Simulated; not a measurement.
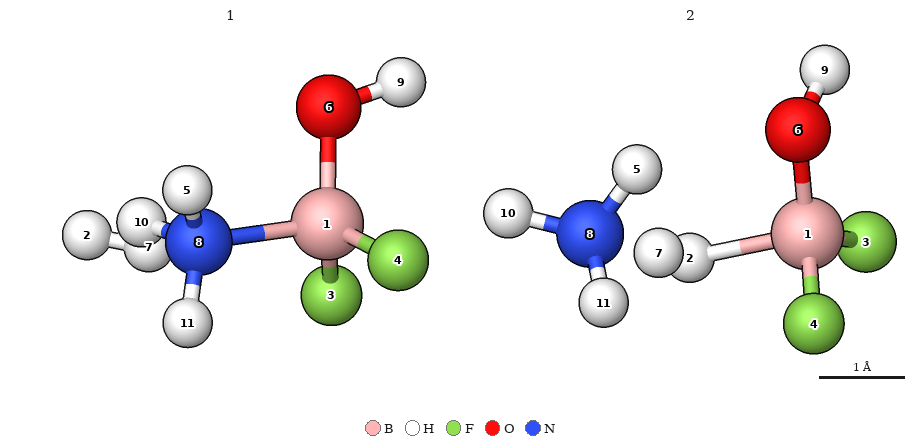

Two geometries of BNH6OF2 (started from a transition state, displaced along its imaginary mode), drawn at one scale. One is the start of a relaxation, the other its converged end. Style: ball-and-stick. Shown at a tilt.

The calculation used RKS PBE0-D4/def2-TZVP. Set-up: force threshold 0.005 eV/Å; at most 200 steps.

Q: Which geometry has the lower energy?

A: Structure 1 is the relaxed one. The atom that moves furthest after the best rigid fit is H2 (1.99 Å). Largest moves by element: H 1.99 Å, F 1.40 Å, B 0.84 Å, N 0.82 Å, O 0.30 Å. Some distances before and after: B1–H2 1.568 → 3.767 Å, B1–N8 2.910 → 1.655 Å, H2–H7 0.668 → 0.749 Å, B1–O6 1.372 → 1.412 Å. New bonds form, among them: B1–N8 (2.91 → 1.66 Å). Bond angles that change, for instance: F3–B1–F4 115.7° → 111.1°, H5–N8–H10 111.6° → 109.1°, F3–B1–O6 118.5° → 116.3°. Groups turn about B1–O6 by about 85°. Over 46 accepted moves (50 points after the start) the energy falls by 145.7 kJ/mol. The largest force component goes from 4.1 to 0.0023 eV/Å. The line search rejected the trial steps at points 28, 31, 32, 37 of the run. Cost: 3.9 min on 4 threads of Intel Xeon @ 2.50GHz (shared host).
